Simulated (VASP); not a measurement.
## Run report: NaI, band-structure calculation

NaI (4 atoms in the cell), computed with DFT, PBE, plane waves, PAW (VASP 6.6.1).

The structure was built on a prototype by a generator. The geometry comes from this level: r2SCAN.

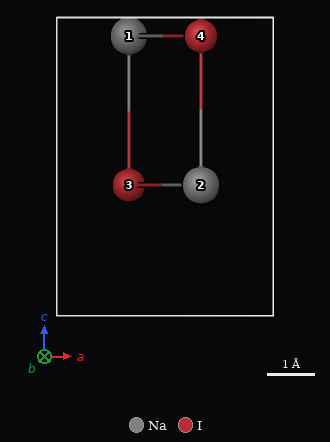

Fig. 1: The structure (ball-and-stick view of the cell of the calculation, along the b axis; atoms are numbered from 1 in the order of the input). An atom can appear more than once, as a periodic image. Near neighbours in the periodic cell (some may lie outside the picture): Na has 5 I at 3.13 to 3.23 Å; I has 5 Na at 3.13 to 3.23 Å.

**INCAR**
```
ENCUT = 520.000000
SIGMA = 0.020000
EDIFF = 1.00e-07
GGA = PE
PREC = Accurate
IBRION = -1
ISIF = 2
ISMEAR = -1
NBANDS = 22
NELM = 120
NSW = 0
LASPH = .TRUE.
LCHARG = .FALSE.
LWAVE = .FALSE.
LREAL = .FALSE.
```

**KPOINTS**
```
KPOINTS created by Atomic Simulation Environment
0
Gamma
6 6 4
0 0 0
```

**KPOINTS_OPT**
```
special points
6
Reciprocal
0.0000000000 0.0000000000 0.0000000000 1
0.5000000000 0.0000000000 0.0000000000 1
0.3333333333 0.3333333333 0.0000000000 1
0.0000000000 0.0000000000 0.5000000000 1
0.5000000000 0.0000000000 0.5000000000 1
0.3333333333 0.3333333333 0.5000000000 1
```

**POSCAR**
```
Na I
 1.0000000000000000
     5.4164835594046874    0.0000000000000000    0.0000000000000000
    -2.7082417797023437    4.6908123616252180    0.0000000000000000
    -0.0000000000000000   -0.0000000000000000    6.4591699994611469
 Na  I
   2   2
Cartesian
  0.0000000000000001  3.1272082410834781 -0.4040297039608222
  2.7082417797023433  1.5636041205417390  2.8255552957697510
  0.0000000000000001  3.1272082410834781  2.8262184537587514
  2.7082417797023433  1.5636041205417390  6.0558034534893252
```

Run as:
```bash
mpirun -np 1 vasp_std
```

**OSZICAR**
```
N       E                     dE             d eps       ncg     rms          rms(c)
DAV:   1     0.214186886667E+03    0.21419E+03   -0.12579E+04   924   0.112E+03
DAV:   2     0.748278698125E+01   -0.20670E+03   -0.19738E+03  1042   0.273E+02
DAV:   3    -0.103234171103E+02   -0.17806E+02   -0.17737E+02  1146   0.890E+01
DAV:   4    -0.108301151720E+02   -0.50670E+00   -0.50638E+00  1152   0.158E+01
DAV:   5    -0.108475700651E+02   -0.17455E-01   -0.17454E-01  1280   0.279E+00    0.232E+00
DAV:   6    -0.106719869442E+02    0.17558E+00   -0.23375E-01  1080   0.212E+00    0.160E+00
DAV:   7    -0.106506365590E+02    0.21350E-01   -0.19958E-01  1098   0.179E+00    0.922E-01
DAV:   8    -0.106640685374E+02   -0.13432E-01   -0.18562E-02   978   0.838E-01    0.341E-01
DAV:   9    -0.106637300964E+02    0.33844E-03   -0.65921E-04  1068   0.192E-01    0.785E-02
DAV:  10    -0.106643788514E+02   -0.64876E-03   -0.76085E-04   954   0.167E-01    0.236E-02
DAV:  11    -0.106643961897E+02   -0.17338E-04   -0.44547E-05  1130   0.523E-02    0.932E-03
DAV:  12    -0.106644064041E+02   -0.10214E-04   -0.11922E-05   978   0.258E-02    0.263E-03
DAV:  13    -0.106644075042E+02   -0.11001E-05   -0.87019E-07  1030   0.684E-03    0.151E-03
DAV:  14    -0.106644074710E+02    0.33168E-07   -0.12939E-07   870   0.194E-03
   1 F= -.10664407E+02 E0= -.10664407E+02  d E =-.122089E-10
       N       E                     dE             ncg
DAV:   1     0.441972022165E+03   -0.37325E+04      264
DAV:   2    -0.821980123518E+03   -0.12640E+04      308
DAV:   3    -0.931076450299E+03   -0.10910E+03      324
DAV:   4    -0.934461784204E+03   -0.33853E+01      318
DAV:   5    -0.934560163943E+03   -0.98380E-01      364
DAV:   6    -0.934561248237E+03   -0.10843E-02      332
DAV:   7    -0.934561266108E+03   -0.17870E-04      370
DAV:   8    -0.934561266282E+03   -0.17441E-06      304
DAV:   9    -0.934561266286E+03   -0.36387E-08      200
```

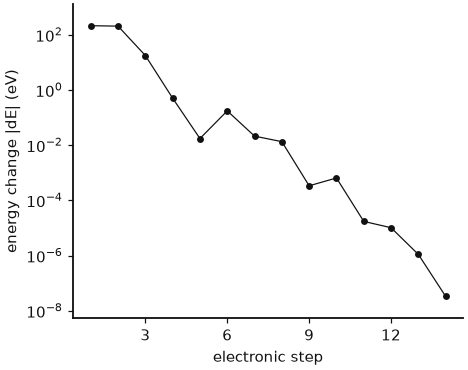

Fig. 2: Convergence of the self-consistent field: energy change |dE| against the electronic step. It takes 14 electronic steps. The density is held fixed in the first few steps, and dE rises again when its update begins.

**Parts of OUTCAR**
```
k-points           NKPTS =     21   k-points in BZ     NKDIM =     21   number of bands    NBANDS=     22

   NELECT =      28.0000    total number of electrons

   dimension x,y,z NGX =    40 NGY =   40 NGZ =   48
   dimension x,y,z NGXF=    80 NGYF=   80 NGZF=   96

  energy-cutoff  :      520.00
  volume of cell :      164.11
      direct lattice vectors                 reciprocal lattice vectors
     5.416483559  0.000000000  0.000000000     0.184621626  0.106591345  0.000000000
    -2.708241780  4.690812362  0.000000000     0.000000000  0.213182691  0.000000000
     0.000000000  0.000000000  6.459169999     0.000000000  0.000000000  0.154818653

 k-points in reciprocal lattice and weights: KPOINTS created by Atomic Simulation Env
   0.00000000  0.00000000  0.00000000       0.007
   0.16666667  0.00000000  0.00000000       0.042
   0.33333333  0.00000000  0.00000000       0.042
   0.50000000  0.00000000  0.00000000       0.021
   0.16666667  0.16666667  0.00000000       0.042
   0.33333333  0.16666667  0.00000000       0.083
   0.33333333  0.33333333  0.00000000       0.014
   0.00000000  0.00000000  0.25000000       0.014
   0.16666667  0.00000000  0.25000000       0.083
   0.33333333  0.00000000  0.25000000       0.083
   0.50000000  0.00000000  0.25000000       0.042
   0.16666667  0.16666667  0.25000000       0.083
   0.33333333  0.16666667  0.25000000       0.167
   0.33333333  0.33333333  0.25000000       0.028
   0.00000000  0.00000000  0.50000000       0.007
   0.16666667  0.00000000  0.50000000       0.042
   0.33333333  0.00000000  0.50000000       0.042
   0.50000000  0.00000000  0.50000000       0.021
   0.16666667  0.16666667  0.50000000       0.042
   0.33333333  0.16666667  0.50000000       0.083
   0.33333333  0.33333333  0.50000000       0.014

 E-fermi :   0.0726

 k-point     1 :       0.0000    0.0000    0.0000
  band No.  band energies     occupation
      1     -22.7933      2.00000
      2     -22.7933      2.00000
      3     -22.7917      2.00000
      4     -22.7917      2.00000
      5     -22.7898      2.00000
      6     -22.7859      2.00000
      7     -11.2248      2.00000
      8     -10.8725      2.00000
      9      -2.0187      2.00000
     10      -1.2467      2.00000
     11      -1.2467      2.00000
     12      -0.6958      2.00000
     13      -0.6958      2.00000
     14      -0.3278      2.00000
     15       3.2335      0.00000
     16       4.3858      0.00000
     17       6.4925      0.00000
     18       6.4925      0.00000
     19       7.4206      0.00000
     20       7.4206      0.00000
     21       7.6077      0.00000
     22       7.6077      0.00000

 k-point     2 :       0.1667    0.0000    0.0000
  band No.  band energies     occupation
      1     -22.7935      2.00000
      2     -22.7934      2.00000
      3     -22.7921      2.00000
      4     -22.7917      2.00000
      5     -22.7896      2.00000
      6     -22.7861      2.00000
      7     -11.1947      2.00000
      8     -10.8831      2.00000
      9      -1.9297      2.00000
     10      -1.3941      2.00000
     11      -1.3225      2.00000
     12      -0.8946      2.00000
     13      -0.6670      2.00000
     14      -0.4438      2.00000
     15       3.7258      0.00000
     16       4.6996      0.00000
     17       5.9924      0.00000
     18       6.8027      0.00000
     19       7.1134      0.00000
     20       7.1309      0.00000
     21       7.3399      0.00000
     22       7.9379      0.00000

 k-point     3 :       0.3333    0.0000    0.0000
  band No.  band energies     occupation
      1     -22.7939      2.00000
      2     -22.7936      2.00000
      3     -22.7928      2.00000
      4     -22.7917      2.00000
      5     -22.7889      2.00000
      6     -22.7867      2.00000
      7     -11.1217      2.00000
      8     -10.9171      2.00000
      9      -1.6930      2.00000
     10      -1.6827      2.00000
     11      -1.4481      2.00000
     12      -1.1856      2.00000
     13      -0.7333      2.00000
     14      -0.6344      2.00000
     15       4.6598      0.00000
     16       4.8894      0.00000
     17       6.0554      0.00000
     18       6.4669      0.00000
     19       6.7511      0.00000
     20       7.3052      0.00000
     21       7.7177      0.00000
     22       8.6088      0.00000

 k-point     4 :       0.5000    0.0000    0.0000
  band No.  band energies     occupation
      1     -22.7940      2.00000
      2     -22.7937      2.00000
      3     -22.7931      2.00000
      4     -22.7917      2.00000
      5     -22.7884      2.00000
      6     -22.7871      2.00000
      7     -11.0680      2.00000
      8     -10.9511      2.00000
      9      -1.8210      2.00000
     10      -1.5026      2.00000
     11      -1.4928      2.00000
     12      -1.2994      2.00000
     13      -0.9592      2.00000
     14      -0.6257      2.00000
     15       4.7067      0.00000
     16       5.1207      0.00000
     17       6.2064      0.00000
     18       6.5198      0.00000
     19       6.6071      0.00000
     20       7.8444      0.00000
     21       8.8897      0.00000
     22       8.9602      0.00000

 k-point     5 :       0.1667    0.1667    0.0000
  band No.  band energies     occupation
      1     -22.7937      2.00000
      2     -22.7936      2.00000
      3     -22.7926      2.00000
      4     -22.7917      2.00000
      5     -22.7891      2.00000
      6     -22.7865      2.00000
      7     -11.1425      2.00000
      8     -10.9061      2.00000
      9      -1.7641      2.00000
     10      -1.5475      2.00000
     11      -1.5040      2.00000
     12      -1.0756      2.00000
     13      -0.6765      2.00000
     14      -0.6484      2.00000
     15       4.4778      0.00000
     16       5.1483      0.00000
     17       5.5802      0.00000
     18       6.3414      0.00000
     19       7.1767      0.00000
     20       7.2755      0.00000
     21       7.5420      0.00000
     22       8.3058      0.00000

 [... the levels of 15 k-points are left out ...]

 k-point    21 :       0.3333    0.3333    0.5000
  band No.  band energies     occupation
      1     -22.7944      2.00000
      2     -22.7944      2.00000
      3     -22.7929      2.00000
      4     -22.7929      2.00000
      5     -22.7871      2.00000
      6     -22.7871      2.00000
      7     -10.9946      2.00000
      8     -10.9946      2.00000
      9      -2.0914      2.00000
     10      -2.0914      2.00000
     11      -1.3668      2.00000
     12      -1.3668      2.00000
     13      -0.4636      2.00000
     14      -0.4636      2.00000
     15       5.9450      0.00000
     16       5.9450      0.00000
     17       6.0885      0.00000
     18       6.0885      0.00000
     19       7.1509      0.00000
     20       7.1509      0.00000
     21       8.1238      0.00000
     22       8.1238      0.00000

  Total        0.3971817      0.3971817      0.4429910      0.0000000      0.0000000      0.0000000
  in kB        3.8775518      3.8775518      4.3247731      0.0000000      0.0000000      0.0000000
  external PRESSURE =       4.0266255 kB  Pullay stress =       0.0000000 kB

 POSITION                                       TOTAL-FORCE (eV/Angst)
 -----------------------------------------------------------------------------------
      0.00000      3.12721      6.05514        -0.000000     -0.000000      0.000560
      2.70824      1.56360      2.82556         0.000000      0.000000      0.000560
      0.00000      3.12721      2.82622         0.000000      0.000000     -0.000560
      2.70824      1.56360      6.05580         0.000000     -0.000000     -0.000560
 -----------------------------------------------------------------------------------
    total drift:                                0.000000      0.000000     -0.000047

  FREE ENERGIE OF THE ION-ELECTRON SYSTEM (eV)
  ---------------------------------------------------
  free  energy   TOTEN  =       -10.6644074710 eV

  energy  without entropy=      -10.6644074710  energy(sigma->0) =      -10.66440747
```

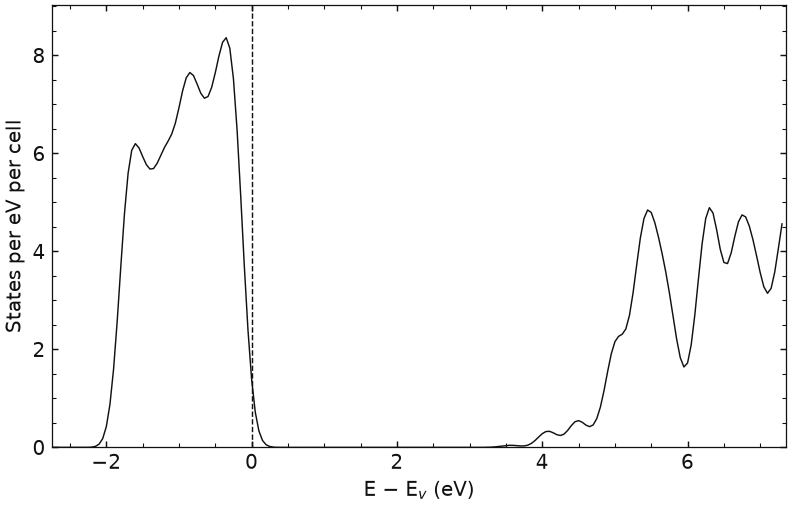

Fig. 3: Density of states (the curve is built from the levels of the k mesh with Gaussians 0.3 eV wide, which also blur the band edges), with energies from the valence-band top. There is a gap of 3.56 eV on the k-point mesh. Small ripples come from the finite k-point mesh.

**Results in brief**

| quantity | value |
| --- | --- |
| outcome | converged |
| space group (tolerance 0.01 Å) | P6₃/mmc (194) |
| electrons treated | 28 |
| free energy | −10.6644 eV |
| Fermi energy | 0.073 eV |
| band gap | 3.56 eV |
| pressure | 0.40 GPa |
| largest force (length of the vector) | 0.001 eV/Å |
| hardware | 1 CPU thread, shared host |
| wall time | 69 s |
| peak memory | 0.33 GiB |

Spin-orbit coupling is left out, which matters for I.

Hardware: one MPI rank of Intel Xeon Platinum 8488C. The machine was shared with other jobs.
